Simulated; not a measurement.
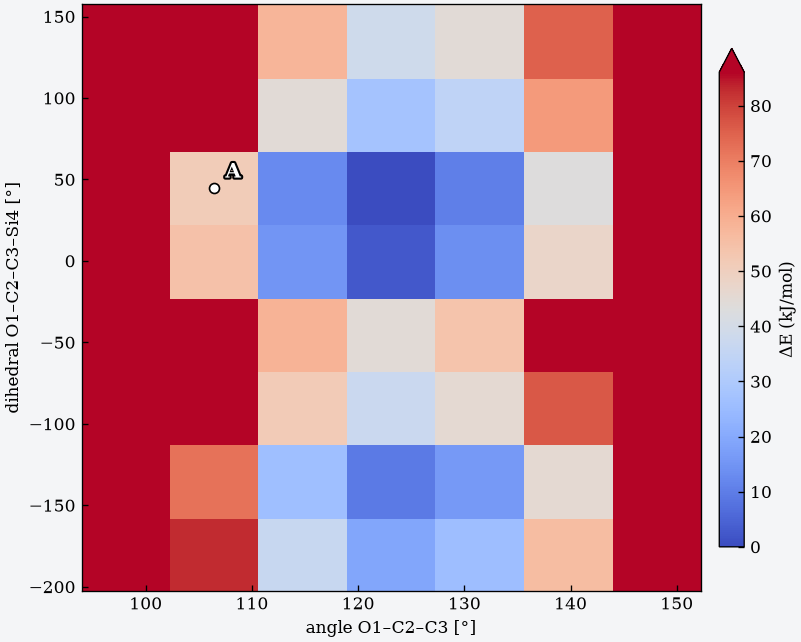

C₂H₆O₂Si₂, SMILES O=CC1([SiH3])O[SiH2]1. Coordinates scanned: (1) angle O1–C2–C3; (2) dihedral O1–C2–C3–Si4. Nothing is relaxed (all other coordinates rigid). Grid: 7 × 8 points. Points are written as (first, second). All energies are given in kJ/mol relative to the lowest grid point. Energies and slopes of some neighbouring points disagree (a jump in structure or state, or too coarse a mesh). The calculation used RKS r2SCAN-D4/def2-SVP.

In the figure: one coloured cell a grid point, one colour for all values above the top of the scale, the point A.

Is A at rest? If not, where is it pushed?

Answer. A, at (106.4°, 45°), is not a stationary point. The computed force is 6.3 kJ/mol for each degree towards larger values of angle O1–C2–C3 and 0.57 kJ/mol for each degree towards smaller values of dihedral O1–C2–C3–Si4.

Cost: the run behind this (12 atoms in its input) took 12 min of wall time on one thread of Arm Neoverse V1. The host was shared with other jobs. The program was a development build.
